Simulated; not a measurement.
# 2H-WS2 bilayer (2H stacking) in a perpendicular field

Wanted: the out-of-plane response of the 2H-WS2 bilayer (2H stacking). A positive field points along +c.

Method: plane-wave DFT, PBE-D3(BJ), built-in PAW.

## 1. The structure

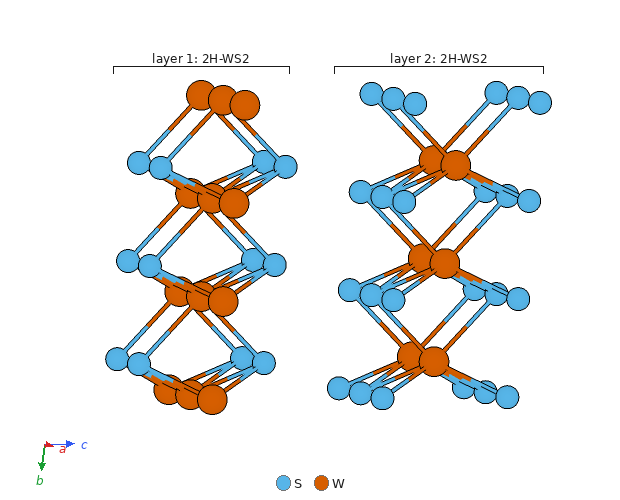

Start, viewed from the side, with the c axis across the page; sulfur blue, tungsten orange. 2×3×1 cells are drawn. Bonds to atoms that aren't drawn are left out. Some periodic images of atoms are drawn too.

The cell holds 6 atoms: 4 S and 2 W. Its edges and angles: a = 3.180 Å, b = 3.180 Å, c = 50.951 Å, α = 90.0°, β = 90.0°, γ = 120.0°. Regions: layer 1: 2H-WS2, 3 atoms (2 S and 1 W); layer 2: 2H-WS2, 3 atoms (2 S and 1 W). Vacuum lies along c.

## 2. Relaxation

The starting cell is a guess, so the in-plane lattice and the atoms are relaxed first, with the slab cut off from its images along the normal.

The input, input.yaml:

```yaml
crystal:
  lattice:
    - [3.18, 0.0, 0.0]
    - [-1.59, 2.753960784, 0.0]
    - [0.0, 0.0, 50.9512404664]
  atoms:
    - { symbol: S, position: [0.3333333333, 0.6666666667, 0.4023454544] }
    - { symbol: W, position: [0.0, 0.0, 0.4364527716] }
    - { symbol: S, position: [0.3333333333, 0.6666666667, 0.4705600887] }
    - { symbol: S, position: [0.0, 0.0, 0.5294399113] }
    - { symbol: W, position: [0.3333333333, 0.6666666667, 0.5635472284] }
    - { symbol: S, position: [0.0, 0.0, 0.5976545456] }
  periodic: [true, true, false]
kpoints:
  mp_grid: { grid: [12, 12, 1] }
hamiltonian:
  xc: pbe
  dispersion: d3bj
scf:
  occupations: { method: fermi_dirac, width: 0.05 }
  convergence: { dr2_threshold: 1.0e-09 }
relax:
  f_tol: 0.004
  max_steps: 90
  cell: {}
output:
  write_potential: true
  write_density: true
  volumetric_format: npy
```

The run is started by

```sh
$ dft run input.yaml --threads 2 --pin off --max-ram 3072MiB --backend cpu --events-out ev --progress --plain --runs-dir out
```

Numbers of over 12 decimals in the logs are rounded to 6 here.

The log of the run:

```text
Warning: relax.cell: scf.convergence.dr2_threshold = 1e-9 eV is looser than the 1.50734076334e-10 eV advised for a relaxation that steers and ends on the stress (1e-10 eV for each atom of the cell: 6, times the square of relax.cell.stress_2d_tol = 0.05 N/m over 20.0 Å (the atoms' height at the walk's start and 5 Å past either face), 2.506e-2 GPa, over a crystal's default 0.05). What an SCF threshold leaves in a stress goes as its square root, and in the free energy as the threshold itself, and one threshold admits the most on a small cell: [figures from the program's tests cut] Set scf.convergence.dr2_threshold to 1.50734076334e-10 eV or tighter. [rest of the remark cut]
Engine: dft, aarch64-unknown-linux-gnu
Pseudopotentials: kind: paw
Pseudopotential: S, paw, valence charge 6, recommended cutoff 420 eV (normal), S.paw
Pseudopotential: W, paw, valence charge 14, recommended cutoff 420 eV (normal), W.paw
Functional definition: PBE
  parameter kappa = 0.804
  parameter beta = 0.066725
  exchange = pbe_x(kappa = kappa, mu = beta*pi^2/3)
  correlation = pbe_c(beta = beta)
Crystal: 6 atoms, lattice volume = 446.210 Å³
Basis set: ecut = 420 eV, 8763 PW (Γ), exchange–correlation on 48×48×720 points (8 copies of the dense FFT grid, shifted against one another)
Bands: 32, of which v1, the nominal top of the filled ones, is band 26 counted from 1 (25 counted from 0)
Symmetry: 12 space group operations
Space group: P-3m1 (ITA 164), of the structure as read, at distance tolerance 7.6e-5 Å
k-points: 19 of 144
Non-local potential: S, projectors of the file, l = 0: 2, l = 1: 2, l = 2: 2
Non-local potential: W, projectors of the file, l = 0: 3, l = 1: 2, l = 2: 2, l = 3: 1
PAW form: soft (Blöchl's): semilocal exchange-correlation on the pseudo side does not see the compensation charge
PAW one-centre angular grid: S, 110 points (default); XC on 64 Gauss nodes
PAW one-centre angular grid: W, 590 points (default); XC on 64 Gauss nodes
Initial density: superposition of atomic densities (neutral atoms: chi_scale 0, normalization atom), corrected by the library's trained network
Initial wavefunctions: pseudopotential atomic-orbital guess
Functional: x = pbe(κ = 0.804, μ = 0.219515), c = pbe(β = 0.066725)
SCF iter   1: F=—  HF=-24383.987681 eV  |F-HF|=—  |Δ(HF+E_count)|=         —  Δρ=2.69e-3  dr2=7.74e-2  ethr=1.77e-3  ⟨swp⟩=12.7  Hψ=4375  notcnv=0
preconditioner: auto → Resta (q_TF=auto, 1.907 Å⁻¹)  ε∞=2.9  [insulator: Δε(μ)=1.178 eV  Ē_g=7.694 eV  σ=0.050 eV  W_gap=1.00  n_scr=30 (ndim 8)  ℏωp=10.5 eV  f_vac=0.730  D(μ)=0.00/eV (n_scr^D=0)  ε∞_Penn≈2.9  vacuum switching on, ρ_ref=4.3e-3 e/Å³]
SCF iter   2: F=—  HF=-24384.006769 eV  |F-HF|=—  |Δ(HF+E_count)|=   1.91e-2  Δρ=2.27e-3  dr2=1.68e-1  ethr=1.49e-4  ⟨swp⟩=4.4  Hψ=1566  notcnv=0  defer=17
SCF iter   3: F=—  HF=-24383.995881 eV  |F-HF|=—  |Δ(HF+E_count)|=   1.09e-2  Δρ=1.11e-3  dr2=4.33e-3  ethr=1.49e-4  ⟨swp⟩=3.2  Hψ=1042  notcnv=0  defer=15
SCF iter   4: F=—  HF=-24383.999141 eV  |F-HF|=—  |Δ(HF+E_count)|=   3.26e-3  Δρ=2.90e-4  dr2=1.04e-3  ethr=8.33e-6  ⟨swp⟩=3.4  Hψ=1348  notcnv=0  defer=15
SCF iter   5: F=—  HF=-24383.999054 eV  |F-HF|=—  |Δ(HF+E_count)|=   8.68e-5  Δρ=8.22e-5  dr2=8.24e-5  ethr=2.00e-6  ⟨swp⟩=2.8  Hψ=1007  notcnv=0  defer=15
SCF iter   6: F=—  HF=-24383.999021 eV  |F-HF|=—  |Δ(HF+E_count)|=   3.32e-5  Δρ=3.21e-5  dr2=4.69e-6  ethr=1.58e-7  ⟨swp⟩=3.3  Hψ=1295  notcnv=0  defer=15
SCF iter   7: F=—  HF=-24383.998888 eV  |F-HF|=—  |Δ(HF+E_count)|=   1.33e-4  Δρ=7.88e-6  dr2=5.25e-7  ethr=9.01e-9  ⟨swp⟩=3.3  Hψ=1379  notcnv=0  defer=15
SCF iter   8: F=—  HF=-24383.998888 eV  |F-HF|=—  |Δ(HF+E_count)|=   2.60e-7  Δρ=2.63e-6  dr2=5.75e-8  ethr=1.01e-9  ⟨swp⟩=3.0  Hψ=1177  notcnv=0  defer=15
SCF iter   9: F=—  HF=-24383.998888 eV  |F-HF|=—  |Δ(HF+E_count)|=   2.28e-9  Δρ=5.00e-7  dr2=1.18e-9  ethr=1.11e-10  ⟨swp⟩=3.6  Hψ=1361  notcnv=0  defer=15
SCF iter  10: F=-24383.998888 eV  HF=-24383.998888 eV  |F-HF|=1.03e-9  |Δ(HF+E_count)|=   4.61e-9  Δρ=1.14e-7  dr2=8.00e-11  ethr=1.92e-12  ⟨swp⟩=12.8  Hψ=5353  notcnv=0
SCF 1 converged in 10 iterations: F = -24383.998888 eV  dr2 = 8.00e-11
  greatest PAW one-centre occupation: 1.000 electrons in one spin orbital (limit 2), on the W atom at site 4 (counted from 0), in its partial waves of l = 0
relax step   1: F+E_penalty+E_count = -24383.99888805 eV  Δ(F+E_penalty+E_count) = +0.000e0 eV  max|allowed force component| = 2.684e0 eV/Å  Δτ_max = 0.0000 Å  P = -12.920 N/m  Ω = 446.210 Å³  fix = [c, alpha, beta]  reactions: c -0.000 N/m  (10 SCF iters, accepted)
Crystal: 6 atoms, lattice volume = 441.907 Å³
Basis set: ecut = 420 eV, 8535 PW (Γ), exchange–correlation on 48×48×720 points (8 copies of the dense FFT grid, shifted against one another)
Initial density: handed on by an earlier stage of this run
Initial wavefunctions: those handed on with the density
iter 1 solved again at ethr=9.41e-4 eV; its pass at ethr=3.10e-3 eV (dr2=4.90e-1 eV) is discarded
SCF iter   1: F=—  HF=-24385.044204 eV  |F-HF|=—  |Δ(HF+E_count)|=         —  Δρ=8.30e-3  dr2=5.20e-1  ethr=9.41e-4  ⟨swp⟩=2.0  Hψ=5375  notcnv=0
eigensolver tolerance schedule calibrated: the retry pair's looser diagonalisation under-reported the residual by θ = 0.06 (0.11/decade); ethr = c·dr2/N_el runs at the constant in force after the calibration composes with the one it found (an armed cap, an earlier calibration), c = 7.8e-2
preconditioner: auto → Resta (q_TF=auto, 1.910 Å⁻¹)  ε∞=2.6  [insulator: Δε(μ)=1.365 eV  Ē_g=8.405 eV  σ=0.050 eV  W_gap=1.00  n_scr=30 (ndim 8)  ℏωp=10.6 eV  f_vac=0.740  D(μ)=0.00/eV (n_scr^D=0)  ε∞_Penn≈2.6  vacuum switching on, ρ_ref=5.1e-3 e/Å³]
SCF iter   2: F=—  HF=-24384.975622 eV  |F-HF|=—  |Δ(HF+E_count)|=   6.86e-2  Δρ=4.49e-3  dr2=1.90e-1  ethr=7.78e-4  ⟨swp⟩=4.4  Hψ=1306  notcnv=0  defer=1
SCF iter   3: F=—  HF=-24384.943451 eV  |F-HF|=—  |Δ(HF+E_count)|=   3.22e-2  Δρ=2.36e-3  dr2=2.10e-2  ethr=2.85e-4  ⟨swp⟩=3.9  Hψ=1354  notcnv=0  defer=14
SCF iter   4: F=—  HF=-24384.940018 eV  |F-HF|=—  |Δ(HF+E_count)|=   3.43e-3  Δρ=5.20e-4  dr2=1.65e-3  ethr=3.15e-5  ⟨swp⟩=3.4  Hψ=1256  notcnv=0  defer=14
SCF iter   5: F=—  HF=-24384.940158 eV  |F-HF|=—  |Δ(HF+E_count)|=   1.40e-4  Δρ=2.48e-4  dr2=2.09e-3  ethr=2.47e-6  ⟨swp⟩=3.4  Hψ=1299  notcnv=0  defer=14
SCF iter   6: F=—  HF=-24384.939979 eV  |F-HF|=—  |Δ(HF+E_count)|=   1.79e-4  Δρ=8.59e-5  dr2=4.13e-5  ethr=2.47e-6  ⟨swp⟩=2.8  Hψ=894  notcnv=0  defer=13
SCF iter   7: F=—  HF=-24384.940085 eV  |F-HF|=—  |Δ(HF+E_count)|=   1.06e-4  Δρ=2.50e-5  dr2=4.62e-6  ethr=6.17e-8  ⟨swp⟩=3.5  Hψ=1447  notcnv=0  defer=13
[...]
SCF iter   4: F=—  HF=-24385.001495 eV  |F-HF|=—  |Δ(HF+E_count)|=   5.61e-3  Δρ=1.31e-3  dr2=1.43e-2  ethr=1.72e-4  ⟨swp⟩=2.7  Hψ=972  notcnv=0  defer=8
SCF iter   5: F=—  HF=-24385.000994 eV  |F-HF|=—  |Δ(HF+E_count)|=   5.01e-4  Δρ=4.64e-4  dr2=1.08e-3  ethr=2.75e-5  ⟨swp⟩=3.1  Hψ=1169  notcnv=0  defer=6
SCF iter   6: F=—  HF=-24385.002530 eV  |F-HF|=—  |Δ(HF+E_count)|=   1.54e-3  Δρ=8.62e-4  dr2=4.71e-3  ethr=2.07e-6  ⟨swp⟩=4.0  Hψ=1586  notcnv=0  defer=7
SCF iter   7: F=—  HF=-24385.000955 eV  |F-HF|=—  |Δ(HF+E_count)|=   1.57e-3  Δρ=1.03e-4  dr2=8.56e-5  ethr=2.07e-6  ⟨swp⟩=3.1  Hψ=1345  notcnv=0  defer=5
SCF iter   8: F=—  HF=-24385.000947 eV  |F-HF|=—  |Δ(HF+E_count)|=   8.21e-6  Δρ=7.11e-6  dr2=3.34e-7  ethr=1.65e-7  ⟨swp⟩=3.4  Hψ=1368  notcnv=0  defer=5
SCF iter   9: F=—  HF=-24385.000818 eV  |F-HF|=—  |Δ(HF+E_count)|=   1.29e-4  Δρ=2.21e-6  dr2=2.24e-8  ethr=6.42e-10  ⟨swp⟩=4.3  Hψ=1662  notcnv=0  defer=6
SCF iter  10: F=-24385.000818 eV  HF=-24385.000818 eV  |F-HF|=4.07e-10  |Δ(HF+E_count)|=   8.05e-9  Δρ=4.25e-7  dr2=7.69e-10  ethr=1.92e-12  ⟨swp⟩=12.7  Hψ=6715  notcnv=0
SCF 3 converged in 10 iterations: F = -24385.000818 eV  dr2 = 7.69e-10
relax step   3: F+E_penalty+E_count = -24385.00081796 eV  Δ(F+E_penalty+E_count) = -6.086e-2 eV  max|allowed force component| = 1.393e-1 eV/Å  Δτ_max = 0.1924 Å  P = -0.247 N/m  Ω = 438.797 Å³  energy of the carried Pulay correction = +2.705e-4 eV  fix = [c, alpha, beta]  reactions: c -0.000 N/m  (10 SCF iters, accepted)
[...]
relax step   4: F+E_penalty+E_count = -24384.99888364 eV  Δ(F+E_penalty+E_count) = +1.934e-3 eV  max|allowed force component| = 4.307e-2 eV/Å  Δτ_max = 0.1127 Å  P = +0.198 N/m  Ω = 439.620 Å³  energy of the carried Pulay correction = +2.403e-4 eV  fix = [c, alpha, beta]  (11 SCF iters, rejected (line search))
[...]
relax step   5: F+E_penalty+E_count = -24385.00423415 eV  Δ(F+E_penalty+E_count) = -3.416e-3 eV  max|allowed force component| = 6.980e-3 eV/Å  Δτ_max = 0.0371 Å  P = +0.042 N/m  Ω = 439.549 Å³  energy of the carried Pulay correction = +2.429e-4 eV  fix = [c, alpha, beta]  reactions: c +0.000 N/m  (11 SCF iters, accepted)
[...]
relax step   6: F+E_penalty+E_count = -24385.00431506 eV  Δ(F+E_penalty+E_count) = -8.091e-5 eV  max|allowed force component| = 1.231e-3 eV/Å  Δτ_max = 0.0104 Å  P = -0.000 N/m  Ω = 439.722 Å³  energy of the carried Pulay correction = +2.365e-4 eV  fix = [c, alpha, beta]  reactions: c -0.000 N/m  (9 SCF iters, accepted)
Initial wavefunctions: pseudopotential atomic-orbital guess (no wavefunctions were taken with the density)
iter 1 solved again at ethr=1.22e-7 eV; its pass at ethr=3.10e-3 eV (dr2=6.34e-5 eV) is discarded
SCF iter   1: F=—  HF=-24385.004258 eV  |F-HF|=—  |Δ(HF+E_count)|=         —  Δρ=1.20e-5  dr2=9.10e-8  ethr=1.22e-7  ⟨swp⟩=7.3  Hψ=8111  notcnv=0
preconditioner: auto → Resta (q_TF=auto, 1.911 Å⁻¹)  ε∞=2.6  [insulator: Δε(μ)=1.352 eV  Ē_g=8.428 eV  σ=0.050 eV  W_gap=1.00  n_scr=30 (ndim 8)  ℏωp=10.6 eV  f_vac=0.745  D(μ)=0.00/eV (n_scr^D=0)  ε∞_Penn≈2.6  vacuum switching on, ρ_ref=5.2e-3 e/Å³]
SCF iter   2: F=—  HF=-24385.004048 eV  |F-HF|=—  |Δ(HF+E_count)|=   2.10e-4  Δρ=6.10e-6  dr2=2.38e-8  ethr=1.75e-10  ⟨swp⟩=5.2  Hψ=2108  notcnv=0
SCF iter   3: F=—  HF=-24385.004048 eV  |F-HF|=—  |Δ(HF+E_count)|=   1.48e-8  Δρ=1.09e-6  dr2=1.73e-8  ethr=4.57e-11  ⟨swp⟩=3.0  Hψ=1272  notcnv=0
SCF iter   4: F=-24385.004048 eV  HF=-24385.004048 eV  |F-HF|=2.84e-10  |Δ(HF+E_count)|=   2.32e-9  Δρ=3.69e-7  dr2=6.33e-10  ethr=1.92e-12  ⟨swp⟩=16.3  Hψ=6719  notcnv=0
SCF 7 converged in 4 iterations: F = -24385.004048 eV  dr2 = 6.33e-10
relax step   7: F+E_penalty+E_count = -24385.00404823 eV  Δ(F+E_penalty+E_count) = +2.668e-4 eV  max|allowed force component| = 1.238e-3 eV/Å  Δτ_max = 0.0000 Å  P = +0.004 N/m  Ω = 439.722 Å³  fix = [c, alpha, beta]  reactions: c +0.000 N/m  stress off target by 4.06e-3 N/m on what of the cell is left free  SCF on the basis re-selected at this cell (its energy is not comparable with the rows above)  (4 SCF iters)
basis re-selected at this cell: Δ(F+E_penalty+E_count) = +2.668e-4 eV, ΔP = +0.004 N/m vs the last step (what re-selecting the basis moved, of the pressure what is left beyond the Pulay correction that the steps carried, after the strain that the cell walked since its last selection, with what the two solves' SCF thresholds leave and, on support functions, any second-order correction that the steps lacked; it is no m [...]
WARN: The output density's exchange-correlation potential varies sharply where the density is thin. Do not read a vacuum level from v_tot or v_xc, or from such a field of the output density. On a cell that repeats whose density bears no net charge and no dipole along the vacuum's axis use v_es (v_loc + v_h of the components); under efield.dipole_correction with no amplitude use v_es + v_field, which holds any externa [...]
SCF converged after 4 iterations
Free energy (F): -24385.004048 eV
Harris-Foulkes:  -24385.004048 eV  (|F-HF|=2.84e-10)
Internal energy: -24385.004048 eV  (E = F + TS)
E sigma→0 (E₀):  -24385.004048 eV
Entropy (-TS):   -0.000000 eV (-0.000 meV/atom)
Fermi energy:    -4.633430 eV
--- Per-component energies (eV) ---
  E_band       = -1244.906796
  E_kinetic    = 1333.567928
  E_local      = -257659.490567  (includes V_loc(G=0)·N_el)
  E_nonlocal   = 114.698963
  E_hartree    = 128033.573716
  E_xc         = -924.722791
  E_vxc        = -830.610975  (∫ρ·V_xc dr)
  E_paw        = -19526.293223  (= ΣΔE_a)
  E_vpaw       = -270.222205  (= ΣTr[D̂ρ^β])
  E_aug_tail   = -0.000124  (compensation charges beyond the density's cutoff)
  E_ewald      = 124245.878995
  E_disp       = -2.216944  (pairwise vdW)
  E_smearing   = -0.000000  (= −TS)
  E_closure    = -0.000000  (closes the sum)
  Σ components = -24385.004048   (vs F -24385.004048, Δ=0.00e0)
--- Forces (eV/Å), atoms counted from 1 ---
  atom   1  S      0.00000000     0.00000000     0.00076411
  atom   2  W      0.00000000    -0.00000000    -0.00123775
  atom   3  S      0.00000000     0.00000000    -0.00086371
  atom   4  S     -0.00000000     0.00000000     0.00086371
  atom   5  W      0.00000000     0.00000000     0.00123775
  atom   6  S      0.00000000    -0.00000000    -0.00076411
  max |Σ_I F_I| component: 2.31e-18 eV/Å
--- 2D stress c σ (N/m, compression-positive) ---
        0.004058      -0.000000       0.000000
        0.000000       0.004058       0.000000
        0.000000       0.000000       0.000000
  P = ½ c Tr σ = 0.0041 N/m
--- Band table (eV; the first three rows and the last of 19) ---
  k-point 0: bands = [... 22 lower, -7.2438, -7.2438, -6.0169, -5.2665, -2.7690, -2.7690, -2.7510, -2.7510, ... 2 higher]
  k-point 1: bands = [... 22 lower, -7.2023, -6.8949, -6.0353, -5.4341, -2.8997, -2.8674, -2.8543, -2.7982, ... 2 higher]
  k-point 2: bands = [... 22 lower, -7.2872, -6.8877, -6.1928, -5.9503, -3.4203, -3.1255, -3.0249, -2.8826, ... 2 higher]
  k-point 18: bands = [... 22 lower, -8.0861, -8.0861, -5.7604, -5.6400, -3.7605, -3.7605, -2.7685, -2.0923, ... 2 higher]
  the weakly bound empty levels are not read free of the cell's end (no_gap_told)
--- Relaxed structure (6 steps of the walk, 5 accepted, 1 SCFs on fresh bases) ---
  F+E_penalty+E_count = -24385.00404823 eV   max|allowed force component| = 1.238e-3 eV/Å   (the final SCF, on the basis selected at the relaxed cell)
  cell:  # Å, volume = 439.7218 Å³
    - [3.156794, 0, 0]
    - [-1.578397, 2.733864, 0]
    - [0, 0, 50.9512404664]
  atoms:
    - { symbol: S, position: [0.333333, 0.666667, 0.409380] }
    - { symbol: W, position: [1.1546294872827194e-17, -5.0885221963063406e-17, 0.440322] }
    - { symbol: S, position: [0.333333, 0.666667, 0.471227] }
    - { symbol: S, position: [8.856707979520301e-18, -5.0885221963063393e-17, 0.528773] }
    - { symbol: W, position: [0.333333, 0.666667, 0.559678] }
    - { symbol: S, position: [5.080489833569955e-18, -5.0885221963063393e-17, 0.590620] }
```

Elapsed: 3.3 min, on 2 threads of Arm Neoverse N1, shared host; peak memory 0.75 GiB.

Step by step:

| step | energy less that of the first step (eV) | largest force component (eV/Å) | volume (Å³) |
| --- | --- | --- | --- |
| 1 | 0.0000 | 2.6840 | 446.21 |
| 2 | -0.9411 | 0.6414 | 441.91 |
| 3 | -1.0019 | 0.1393 | 438.80 |
| 4 | -1.0000 | 0.0431 | 439.62 |
| 5 | -1.0053 | 0.0070 | 439.55 |
| 6 | -1.0054 | 0.0012 | 439.72 |
| 7* | -1.0052 | 0.0012 | 439.72 |

Relaxation steps marked * repeat the geometry before them on a plane-wave basis chosen anew for their cell, so energy and pressure can jump there. Relaxation step 4 was tried and not accepted.

The run keeps the 12 symmetry operations that it works with, so distortions that break them were not tested.

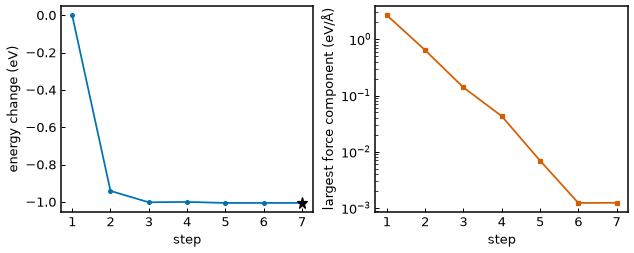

Energy and largest force along the relaxation. Stars mark steps on a basis chosen anew.

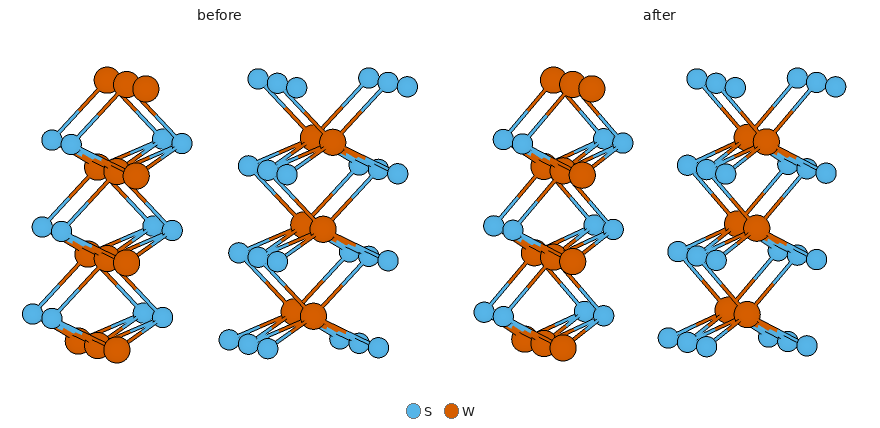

Before and after, at one scale. Bonds to atoms that aren't drawn are left out.

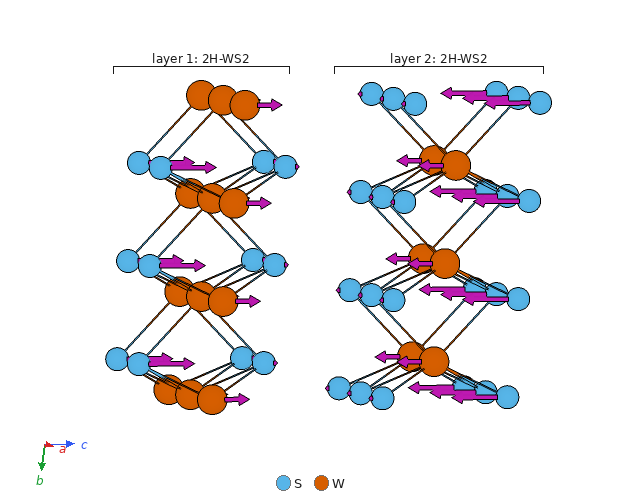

Displacements in the relaxation, exaggerated, measured against the changing cell; the longest in the cell stands for 0.36 Å. Bonds to atoms that aren't drawn are left out. 2×3×1 cells are drawn. Some periodic images of atoms are drawn too.

| cell as run | before | after | change |
| --- | --- | --- | --- |
| a (Å) | 3.180 | 3.157 | -0.7 % |
| b (Å) | 3.180 | 3.157 | -0.7 % |

The atoms that moved most (Å, along periodic axes as changes of fractional coordinates times the final cell, across vacuum about the mean position):

| atom | dx | dy | dz | length |
| --- | --- | --- | --- | --- |
| S6 | 0.000 | 0.000 | -0.358 | 0.358 |
| S1 | 0.000 | 0.000 | 0.358 | 0.358 |
| W2 | 0.000 | 0.000 | 0.197 | 0.197 |
| W5 | 0.000 | 0.000 | -0.197 | 0.197 |
| S4 | 0.000 | 0.000 | -0.034 | 0.034 |
| S3 | 0.000 | 0.000 | 0.034 | 0.034 |

The relaxed structure:

```xyz
6
Lattice="3.1568 0.0000 0.0000 -1.5784 2.7339 0.0000 0.0000 0.0000 50.9512" Properties=species:S:1:pos:R:3
S     0.0000    1.8226   20.8584
W     0.0000    0.0000   22.4350
S     0.0000    1.8226   24.0096
S     0.0000    0.0000   26.9417
W     0.0000    1.8226   28.5163
S     0.0000    0.0000   30.0928
```

The lattice constant a goes from 3.180 to 3.157 Å.

(Part 1 of 2 ends here.)

[Logs are printed without paths, hosts, clocks, repeated set-up lines and the standing remarks that a program may print on its own settings, such as how far it seeks lower states.]

[Hosts, paths, dates, database ids (printed as entryN), source tags and the programs' standing remarks are cut or masked in the printed files.]

[Maps of the electrostatic potential energy from the program leave out the sawtooth potential of an applied field or a dipole correction, so their vacuum need not be flat; planar profiles and work functions include it.]
